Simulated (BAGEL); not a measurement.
# BSiNH2ClF (SMILES F[Si]1(Cl)BN1) at HF/cc-pVDZ (density fitting with qzvpp-jkfit)

What is the vertical singlet–triplet gap of BSiNH2ClF at HF/cc-pVDZ (density fitting with qzvpp-jkfit)? 

Program for the calculation: BAGEL 1.2.2.

1 further run of the same task is left out (set aside as unsound or not needed).

## (1) The molecule

BSiNH2ClF: 7 atoms, total charge 0, spin state singlet. SMILES: `F[Si]1(Cl)BN1`. The shape is that of a PBE0-D4/def2-TZVP optimisation.

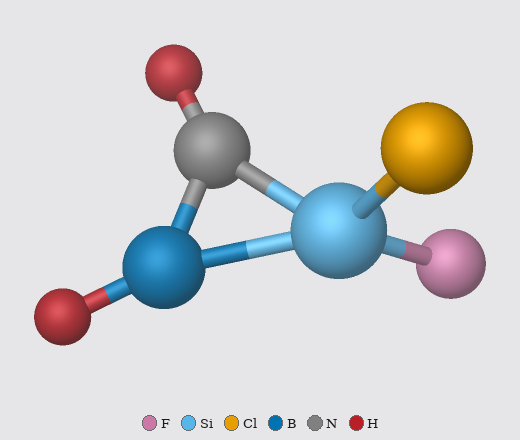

Viewed from a chosen angle; fluorine pink, silicon blue, chlorine amber, boron blue, nitrogen grey, hydrogen red.

## (2) The energy at HF/cc-pVDZ (density fitting with qzvpp-jkfit)

The input, hf.json:

```json
{ "bagel": [

{
  "title": "molecule",
  "basis": "cc-pvdz.json",
  "df_basis": "qzvpp-jkfit",
  "angstrom": true,
  "geometry": [
    { "atom": "F", "xyz": [      -0.412200,      -2.179200,      -0.210300 ] },
    { "atom": "Si", "xyz": [      -0.003600,      -0.782500,       0.428000 ] },
    { "atom": "Cl", "xyz": [       1.448800,      -1.240300,       1.779600 ] },
    { "atom": "B", "xyz": [      -0.771300,       0.907300,       0.039600 ] },
    { "atom": "N", "xyz": [       0.347500,       0.475500,      -0.686800 ] },
    { "atom": "H", "xyz": [      -1.454900,       1.876800,       0.033100 ] },
    { "atom": "H", "xyz": [       0.906900,       0.874400,      -1.428900 ] }
  ]
},

{ "title": "hf" },

{ "title": "print", "file": "orbitals.molden", "orbitals": true }

]}
```

The basis set cc-pVDZ is read from a file made from the Basis Set Exchange's data (not shown).

The run is started by

```sh
$ BAGEL_NUM_THREADS=1 BAGEL hf.json > hf.out
```

Output:

```text
* using 1 threads per process

  ===============================================================
  ===============================================================

  *** Geometry ***

  { "atom" : "F", "xyz" : [     -0.778945,     -4.118091,     -0.397409 ] },
  { "atom" : "Si", "xyz" : [     -0.006803,     -1.478711,      0.808803 ] },
  { "atom" : "Cl", "xyz" : [      2.737835,     -2.343827,      3.362957 ] },
  { "atom" : "B", "xyz" : [     -1.457546,      1.714549,      0.074833 ] },
  { "atom" : "N", "xyz" : [      0.656680,      0.898565,     -1.297864 ] },
  { "atom" : "H", "xyz" : [     -2.749363,      3.546638,      0.062550 ] },
  { "atom" : "H", "xyz" : [      1.713793,      1.652377,     -2.700230 ] },

  Number of auxiliary basis functions:      521

  Since a DF basis is specified, we compute 2- and 3-index integrals:
    o Being stored without compression. Storage requirement is 0.032 GB

  Number of basis functions:       88
  Number of electrons      :       54

    * METHOD: MOLECULE                             0.82

  *** RHF ***

  === Nuclear Repulsion ===
   267.5357598606

      * DIIS with orbital gradients will be used.

  === RHF iteration (cc-pvdz.json) ===
      0       -928.00862205          0.01744635           0.19
      1       -928.18453190          0.01247108           0.17
      2       -928.28313823          0.00145300           0.18
      3       -928.28533302          0.00042362           0.19
      4       -928.28552824          0.00011851           0.18
      5       -928.28554585          0.00005375           0.18
      6       -928.28554953          0.00002013           0.22
      7       -928.28555032          0.00000492           0.18
      8       -928.28555037          0.00000227           0.18
      9       -928.28555038          0.00000081           0.20
     10       -928.28555038          0.00000023           0.18
     11       -928.28555038          0.00000010           0.20
     12       -928.28555038          0.00000004           0.18
     13       -928.28555038          0.00000001           0.17
     14       -928.28555038          0.00000001           0.17
    * SCF iteration converged.

    * Permanent dipole moment:
           (   -0.069665,    -0.797031,     0.465798) a.u.

    * METHOD: HF                                   3.28

    * METHOD: PRINT                                0.02

  ===============================================================
```

It took 4.8 s on 1 thread of Intel Xeon at 2.50GHz (Skylake/Cascade Lake), shared host.

## (3) The triplet, same level

The input, input.json:

```json
{ "bagel": [

{
  "title": "molecule",
  "basis": "cc-pvdz.json",
  "df_basis": "qzvpp-jkfit",
  "angstrom": true,
  "geometry": [
    { "atom": "F", "xyz": [      -0.412200,      -2.179200,      -0.210300 ] },
    { "atom": "Si", "xyz": [      -0.003600,      -0.782500,       0.428000 ] },
    { "atom": "Cl", "xyz": [       1.448800,      -1.240300,       1.779600 ] },
    { "atom": "B", "xyz": [      -0.771300,       0.907300,       0.039600 ] },
    { "atom": "N", "xyz": [       0.347500,       0.475500,      -0.686800 ] },
    { "atom": "H", "xyz": [      -1.454900,       1.876800,       0.033100 ] },
    { "atom": "H", "xyz": [       0.906900,       0.874400,      -1.428900 ] }
  ]
},

{ "title": "uhf", "nopen": 2 },

{ "title": "print", "file": "orbitals.molden", "orbitals": true }

]}
```

The basis set cc-pVDZ is read from a file made from the Basis Set Exchange's data (not shown).

The run is started by

```sh
$ BAGEL_NUM_THREADS=1 BAGEL input.json > input.out
```

Output:

```text
* using 1 threads per process

  ===============================================================
  ===============================================================

  *** Geometry ***

  { "atom" : "F", "xyz" : [     -0.778945,     -4.118091,     -0.397409 ] },
  { "atom" : "Si", "xyz" : [     -0.006803,     -1.478711,      0.808803 ] },
  { "atom" : "Cl", "xyz" : [      2.737835,     -2.343827,      3.362957 ] },
  { "atom" : "B", "xyz" : [     -1.457546,      1.714549,      0.074833 ] },
  { "atom" : "N", "xyz" : [      0.656680,      0.898565,     -1.297864 ] },
  { "atom" : "H", "xyz" : [     -2.749363,      3.546638,      0.062550 ] },
  { "atom" : "H", "xyz" : [      1.713793,      1.652377,     -2.700230 ] },

  Number of auxiliary basis functions:      521

  Since a DF basis is specified, we compute 2- and 3-index integrals:
    o Being stored without compression. Storage requirement is 0.032 GB

  Number of basis functions:       88
  Number of electrons      :       54

    * METHOD: MOLECULE                             0.74

  *** Open-shell HF ***

  === Nuclear Repulsion ===
   267.5357598606

      * DIIS with orbital gradients will be used.

  === UHF iteration (cc-pvdz.json) ===
      0       -927.81747552          0.03473514           0.37
      1       -928.01436258          0.02341537           0.35
      2       -928.07869748          0.01366291           0.37
      3       -928.11789262          0.00171990           0.35
      4       -928.11963399          0.00071718           0.34
      5       -928.12018392          0.00035218           0.34
      6       -928.12047100          0.00017020           0.35
      7       -928.12056477          0.00011614           0.34
      8       -928.12061027          0.00009237           0.36
      9       -928.12065772          0.00007117           0.36
     10       -928.12069054          0.00005575           0.35
     11       -928.12072382          0.00003693           0.30
     12       -928.12073896          0.00001976           0.39
     13       -928.12074228          0.00001022           0.40
     14       -928.12074270          0.00000625           0.30
     15       -928.12074283          0.00000442           0.40
     16       -928.12074287          0.00000314           0.31
     17       -928.12074291          0.00000204           0.38
     18       -928.12074291          0.00000157           0.33
     19       -928.12074292          0.00000137           0.34
     20       -928.12074293          0.00000114           0.37
     21       -928.12074294          0.00000078           0.32
     22       -928.12074295          0.00000048           0.27
     23       -928.12074295          0.00000032           0.27
     24       -928.12074295          0.00000019           0.36
     25       -928.12074295          0.00000010           0.25
     26       -928.12074295          0.00000006           0.27
     27       -928.12074295          0.00000004           0.24
     28       -928.12074295          0.00000003           0.29
     29       -928.12074295          0.00000002           0.38
     30       -928.12074295          0.00000002           0.40
     31       -928.12074295          0.00000002           0.41
     32       -928.12074295          0.00000001           0.29
     33       -928.12074295          0.00000001           0.32
    * SCF iteration converged.

    * S^2 (UHF) is 2.0151

    * Permanent dipole moment:
           (   -0.275008,    -0.045782,     0.030922) a.u.

    * METHOD: UHF                                 11.97

    * METHOD: PRINT                                0.01

  ===============================================================
```

It took 14 s on 1 thread of Intel Xeon at 2.50GHz (Skylake/Cascade Lake), shared host.

## (4) What came out

At HF/cc-pVDZ (density fitting with qzvpp-jkfit):

```
                                        quantity          value
                           singlet: total energy  -928.28555 Eh
                          singlet: dipole moment         2.35 D
                            singlet: HOMO energy      -10.42 eV
                            singlet: LUMO energy        3.03 eV
                          singlet: HOMO–LUMO gap       13.45 eV
                           triplet: total energy  -928.12074 Eh
                          triplet: dipole moment         0.71 D
                                   triplet: ⟨S²⟩          2.015
vertical energy of the triplet above the singlet       4.485 eV
```

At this shape the triplet lies 4.48 eV (433 kJ/mol) above the singlet.
